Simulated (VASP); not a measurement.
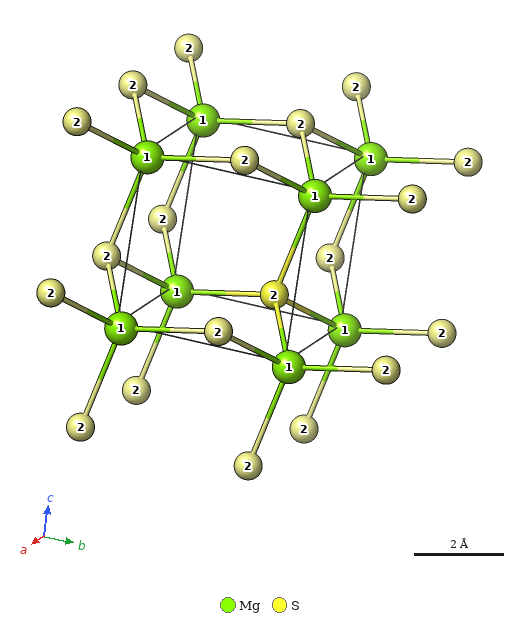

Fig. 1: The input geometry (ball-and-stick view of the cell of the calculation, set on other vectors, seen slightly off an axis; neighbours outside the cell are drawn fainter; atoms are numbered from 1 in the order of the input).

## Single-point calculation, with input and output: MgS

System: MgS (P1, 2 atoms in the cell).
Method: DFT, plane waves, PAW, settings varied from a PBE run (VASP 6.6.1).

The structure was built on a prototype by a generator.

### OSZICAR
```
N       E                     dE             d eps       ncg     rms          rms(c)
DAV:   1     0.250289427060E+02    0.25029E+02   -0.33216E+03  2488   0.573E+02
DAV:   2    -0.650105745650E+01   -0.31530E+02   -0.30333E+02  2994   0.999E+01
DAV:   3    -0.843000699539E+01   -0.19289E+01   -0.19255E+01  3082   0.269E+01
DAV:   4    -0.844611943371E+01   -0.16112E-01   -0.16111E-01  2989   0.296E+00
DAV:   5    -0.844631924455E+01   -0.19981E-03   -0.19981E-03  3200   0.322E-01    0.493E+00
RMM:   6    -0.788048916093E+01    0.56583E+00   -0.61160E-01  2498   0.335E+00    0.367E+00
RMM:   7    -0.784498881307E+01    0.35500E-01   -0.23051E-01  2608   0.224E+00    0.214E+00
RMM:   8    -0.784888021357E+01   -0.38914E-02   -0.20367E-02  2709   0.885E-01    0.346E-01
RMM:   9    -0.784704965469E+01    0.18306E-02   -0.43813E-03  2977   0.366E-01    0.179E-01
RMM:  10    -0.784754225909E+01   -0.49260E-03   -0.21319E-03  2999   0.246E-01    0.306E-01
RMM:  11    -0.784723991987E+01    0.30234E-03   -0.63724E-04  2808   0.138E-01    0.243E-02
RMM:  12    -0.784724773333E+01   -0.78135E-05   -0.51399E-05  3081   0.544E-02    0.169E-02
RMM:  13    -0.784724874109E+01   -0.10078E-05   -0.73772E-06  3094   0.209E-02    0.853E-03
RMM:  14    -0.784724888555E+01   -0.14445E-06   -0.13433E-06  2446   0.878E-03
   1 F= -.78472489E+01 E0= -.78466866E+01  d E =-.112464E-02
```

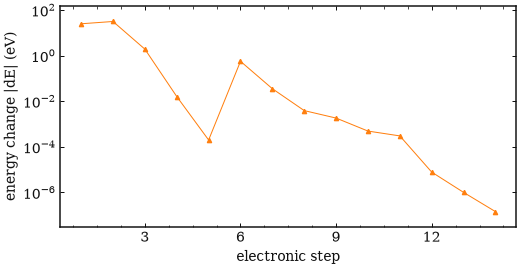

Fig. 2: Convergence of the self-consistent field: energy change |dE| against the electronic step. It takes 14 electronic steps. The density is held fixed in the first few steps, and dE rises again when its update begins.

### Parts of OUTCAR
```
k-points           NKPTS =    112   k-points in BZ     NKDIM =    112   number of bands    NBANDS=     11

   NELECT =       8.1000    total number of electrons

   dimension x,y,z NGX =    30 NGY =   28 NGZ =   32
   dimension x,y,z NGXF=    60 NGYF=   56 NGZF=   64

  energy-cutoff  :      520.00
  volume of cell :       46.26
      direct lattice vectors                 reciprocal lattice vectors
    -0.138200000  2.850900000  2.760100000    -0.162671102  0.176010095  0.172360303
     2.778100000  0.001400000  2.620500000     0.181130596 -0.174854398  0.189675973
     2.938600000  2.871600000 -0.159000000     0.161410176  0.173581841 -0.171210313

 k-points in reciprocal lattice and weights: KPOINTS created by Atomic Simulation Env
   0.00000000  0.00000000  0.00000000       0.005
   0.16666667 -0.00000000 -0.00000000       0.009
   0.33333333 -0.00000000 -0.00000000       0.009
   0.50000000 -0.00000000 -0.00000000       0.005
   0.00000000  0.16666667 -0.00000000       0.009
   0.16666667  0.16666667 -0.00000000       0.009
   0.33333333  0.16666667 -0.00000000       0.009
   0.50000000  0.16666667 -0.00000000       0.009
  -0.33333333  0.16666667  0.00000000       0.009
  -0.16666667  0.16666667 -0.00000000       0.009
   0.00000000  0.33333333 -0.00000000       0.009
   0.16666667  0.33333333 -0.00000000       0.009
   0.33333333  0.33333333 -0.00000000       0.009
   0.50000000  0.33333333 -0.00000000       0.009
  -0.33333333  0.33333333  0.00000000       0.009
  -0.16666667  0.33333333 -0.00000000       0.009
   0.00000000  0.50000000 -0.00000000       0.005
   0.16666667  0.50000000  0.00000000       0.009
   0.33333333  0.50000000  0.00000000       0.009
   0.50000000  0.50000000  0.00000000       0.005
   0.00000000  0.00000000  0.16666667       0.009
   0.16666667  0.00000000  0.16666667       0.009
   0.33333333 -0.00000000  0.16666667       0.009
   0.50000000  0.00000000  0.16666667       0.009
  -0.33333333  0.00000000  0.16666667       0.009
  -0.16666667  0.00000000  0.16666667       0.009
   0.00000000  0.16666667  0.16666667       0.009
   0.16666667  0.16666667  0.16666667       0.009
   0.33333333  0.16666667  0.16666667       0.009
   0.50000000  0.16666667  0.16666667       0.009
  -0.33333333  0.16666667  0.16666667       0.009
  -0.16666667  0.16666667  0.16666667       0.009
  -0.00000000  0.33333333  0.16666667       0.009
   0.16666667  0.33333333  0.16666667       0.009
   0.33333333  0.33333333  0.16666667       0.009
   0.50000000  0.33333333  0.16666667       0.009
  -0.33333333  0.33333333  0.16666667       0.009
  -0.16666667  0.33333333  0.16666667       0.009
   0.00000000  0.50000000  0.16666667       0.009
   0.16666667  0.50000000  0.16666667       0.009
   0.33333333  0.50000000  0.16666667       0.009
   0.50000000  0.50000000  0.16666667       0.009
  -0.33333333  0.50000000  0.16666667       0.009
  -0.16666667  0.50000000  0.16666667       0.009
   0.00000000 -0.33333333  0.16666667       0.009
   0.16666667 -0.33333333  0.16666667       0.009
   0.33333333 -0.33333333  0.16666667       0.009
   0.50000000 -0.33333333  0.16666667       0.009
  -0.33333333 -0.33333333  0.16666667       0.009
  -0.16666667 -0.33333333  0.16666667       0.009
   0.00000000 -0.16666667  0.16666667       0.009
   0.16666667 -0.16666667  0.16666667       0.009
   0.33333333 -0.16666667  0.16666667       0.009
   0.50000000 -0.16666667  0.16666667       0.009
  -0.33333333 -0.16666667  0.16666667       0.009
  -0.16666667 -0.16666667  0.16666667       0.009
   0.00000000 -0.00000000  0.33333333       0.009
   0.16666667  0.00000000  0.33333333       0.009
   0.33333333  0.00000000  0.33333333       0.009
   0.50000000  0.00000000  0.33333333       0.009
  -0.33333333  0.00000000  0.33333333       0.009
  -0.16666667  0.00000000  0.33333333       0.009
   0.00000000  0.16666667  0.33333333       0.009
   0.16666667  0.16666667  0.33333333       0.009
   0.33333333  0.16666667  0.33333333       0.009
   0.50000000  0.16666667  0.33333333       0.009
  -0.33333333  0.16666667  0.33333333       0.009
  -0.16666667  0.16666667  0.33333333       0.009
  -0.00000000  0.33333333  0.33333333       0.009
   0.16666667  0.33333333  0.33333333       0.009
   0.33333333  0.33333333  0.33333333       0.009
   0.50000000  0.33333333  0.33333333       0.009
  -0.33333333  0.33333333  0.33333333       0.009
  -0.16666667  0.33333333  0.33333333       0.009
   0.00000000  0.50000000  0.33333333       0.009
   0.16666667  0.50000000  0.33333333       0.009
   0.33333333  0.50000000  0.33333333       0.009
   0.50000000  0.50000000  0.33333333       0.009
  -0.33333333  0.50000000  0.33333333       0.009
  -0.16666667  0.50000000  0.33333333       0.009
   0.00000000 -0.33333333  0.33333333       0.009
   0.16666667 -0.33333333  0.33333333       0.009
   0.33333333 -0.33333333  0.33333333       0.009
   0.50000000 -0.33333333  0.33333333       0.009
  -0.33333333 -0.33333333  0.33333333       0.009
  -0.16666667 -0.33333333  0.33333333       0.009
  -0.00000000 -0.16666667  0.33333333       0.009
   0.16666667 -0.16666667  0.33333333       0.009
   0.33333333 -0.16666667  0.33333333       0.009
   0.50000000 -0.16666667  0.33333333       0.009
  -0.33333333 -0.16666667  0.33333333       0.009
  -0.16666667 -0.16666667  0.33333333       0.009
   0.00000000  0.00000000  0.50000000       0.005
   0.16666667  0.00000000  0.50000000       0.009
   0.33333333  0.00000000  0.50000000       0.009
   0.50000000  0.00000000  0.50000000       0.005
   0.00000000  0.16666667  0.50000000       0.009
   0.16666667  0.16666667  0.50000000       0.009
   0.33333333  0.16666667  0.50000000       0.009
   0.50000000  0.16666667  0.50000000       0.009
  -0.33333333  0.16666667  0.50000000       0.009
  -0.16666667  0.16666667  0.50000000       0.009
  -0.00000000  0.33333333  0.50000000       0.009
   0.16666667  0.33333333  0.50000000       0.009
   0.33333333  0.33333333  0.50000000       0.009
   0.50000000  0.33333333  0.50000000       0.009
  -0.33333333  0.33333333  0.50000000       0.009
  -0.16666667  0.33333333  0.50000000       0.009
   0.00000000  0.50000000  0.50000000       0.005
   0.16666667  0.50000000  0.50000000       0.009
   0.33333333  0.50000000  0.50000000       0.009
   0.50000000  0.50000000  0.50000000       0.005

 E-fermi :   5.0715

 k-point     1 :       0.0000    0.0000    0.0000
  band No.  band energies     occupation
      1     -10.2947      2.00000
      2       0.6352      2.00000
      3       0.8203      2.00000
      4       1.3563      2.00000
      5       4.0446      2.00000
      6       8.1434      0.00000
      7       8.9300      0.00000
      8       9.5768      0.00000
      9      11.3297      0.00000
     10      12.1724      0.00000
     11      13.9473      0.00000

 k-point     2 :       0.1667   -0.0000   -0.0000
  band No.  band energies     occupation
      1     -10.1594      2.00000
      2      -0.3517      2.00000
      3       0.7633      2.00000
      4       1.2171      2.00000
      5       5.0747      0.92106
      6       8.1810      0.00000
      7       8.8571      0.00000
      8       9.8153      0.00000
      9      10.9033      0.00000
     10      11.5232      0.00000
     11      13.7223      0.00000

 k-point     3 :       0.3333   -0.0000   -0.0000
  band No.  band energies     occupation
      1      -9.8592      2.00000
      2      -1.7356      2.00000
      3       0.6774      2.00000
      4       1.0336      2.00000
      5       5.9774      0.00000
      6       8.3695      0.00000
      7       8.7387      0.00000
      8       9.6771      0.00000
      9      11.5040      0.00000
     10      12.4698      0.00000
     11      13.1351      0.00000

 k-point     4 :       0.5000   -0.0000   -0.0000
  band No.  band energies     occupation
      1      -9.6902      2.00000
      2      -2.3118      2.00000
      3       0.6387      2.00000
      4       0.9527      2.00000
      5       6.0355      0.00000
      6       8.2341      0.00000
      7       9.1131      0.00000
      8       9.4244      0.00000
      9      12.9049      0.00000
     10      13.5267      0.00000
     11      14.2092      0.00000

 k-point     5 :       0.0000    0.1667   -0.0000
  band No.  band energies     occupation
      1     -10.1271      2.00000
      2      -0.1472      2.00000
      3       0.5795      2.00000
      4       1.0847      2.00000
      5       4.9796      1.97998
      6       8.5116      0.00000
      7       8.9308      0.00000
      8       9.3767      0.00000
      9      10.6181      0.00000
     10      11.2573      0.00000
     11      13.4234      0.00000

 [... the levels of 106 k-points are left out ...]

 k-point   112 :       0.5000    0.5000    0.5000
  band No.  band energies     occupation
      1      -9.5623      2.00000
      2      -1.9395      2.00000
      3       0.2100      2.00000
      4       0.5561      2.00000
      5       5.6309      0.00000
      6       7.8627      0.00000
      7       8.4657      0.00000
      8       9.2492      0.00000
      9      13.4197      0.00000
     10      13.7830      0.00000
     11      14.7443      0.00000

  Total        0.8067140      1.0011061      0.9732784     -1.0182727     -0.5566438      0.8292234
  in kB       27.9395652     34.6720992     33.7083225    -35.2666453    -19.2786861     28.7191518
  external PRESSURE =      32.1066623 kB  Pullay stress =       0.0000000 kB

 POSITION                                       TOTAL-FORCE (eV/Angst)
 -----------------------------------------------------------------------------------
      2.73224      5.57849      2.56664         0.466297     -0.232085      0.766569
      1.41928      1.40578      1.42576        -0.466297      0.232085     -0.766569
 -----------------------------------------------------------------------------------
    total drift:                                0.000005     -0.000634      0.000174

  FREE ENERGIE OF THE ION-ELECTRON SYSTEM (eV)
  ---------------------------------------------------
  free  energy   TOTEN  =        -7.8472488855 eV

  energy  without entropy=       -7.8461242458  energy(sigma->0) =       -7.84668657
```

This output came from the following input.

### INCAR
```
ENCUT = 520.000000
SIGMA = 0.020000
GGA = PE
PREC = Accurate
IBRION = -1
ISIF = 2
ISMEAR = -1
NBANDS = 11
NSW = 0
LASPH = .TRUE.
LCHARG = .FALSE.
LWAVE = .FALSE.
LREAL = .FALSE.
EDIFF = 1e-06
NELECT = 8.1
ALGO = Fast
NELM = 78
```

### KPOINTS
```
KPOINTS created by Atomic Simulation Environment
0
Gamma
6 6 6
0 0 0
```

### POSCAR
```
Mg S
 1.0000000000000000
    -0.1382000000000000    2.8509000000000002    2.7601000000000000
     2.7780999999999998    0.0014000000000000    2.6204999999999998
     2.9386000000000001    2.8715999999999999   -0.1590000000000000
 Mg  S
   1   1
Cartesian
  2.7322418100000001  5.5784854800000003  2.5666410300000000
  1.4192803100000000  1.4057818500000001  1.4257580800000000
```

Run as:
```bash
mpirun -np 1 vasp_std
```

### Key numbers

| quantity | value |
| --- | --- |
| outcome | converged |
| space group (tolerance 0.01 Å) | P1 (1) |
| electrons treated | 8.100 |
| free energy | −7.8472 eV |
| Fermi energy | 5.072 eV |
| pressure | 3.21 GPa |
| largest force (length of the vector) | 0.927 eV/Å |
| hardware | 1 CPU thread, shared host |
| wall time | 24 s |
| peak memory | 0.2 GiB |

Settings chosen away from the usual ones: EDIFF = 1e-06; NELECT changed by +0.1 from the neutral count; ALGO = Fast; NELM = 78. These settings are looser than, or depart from, a standard set-up, so the numbers are not reference values for this system.

Hardware: one MPI rank of Intel Xeon 6975P-C. The machine was shared with other jobs.
